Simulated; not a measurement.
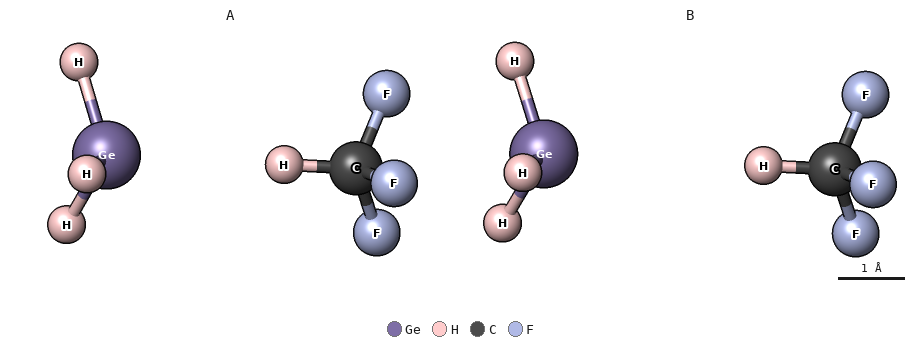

Two geometries of CH4F3Ge (multiplicity 2), drawn at one scale. One is the start of a relaxation, the other its converged end. A ball-and-stick model, seen at a tilt.

Method: UKS B3LYP/def2-SVP. Settings: collinear spin; force threshold 0.03 eV/Å; at most 50 steps.

**Which of the two is the end point?**

Structure B is the relaxed one. The run prepares an end point of a later path (reaction) calculation, from a guessed geometry. After 4 geometry steps the energy has fallen by 3.34 kJ/mol. The largest force component goes from 0.15 to 0.011 eV/Å. The largest moves after the best rigid fit, 0.37 Å, are those of H atoms. Largest moves by element: H 0.37 Å, Ge 0.35 Å, F 0.29 Å, C 0.29 Å. Near-neighbour distances that change, for instance: C–H 1.110 → 1.104 Å.

Limits of the set-up: the start holds two separate molecules, 2.8 Å apart at their closest, whose relative position is a soft coordinate and is computed without a dispersion correction.

Time and hardware: the B3LYP/def2-SVP relaxation behind this (9 atoms in its input) needed 11 s of wall time on 4 threads of Arm Neoverse V2, with a peak memory of 0.36 GiB. The host was shared with other jobs. The program was a development build.
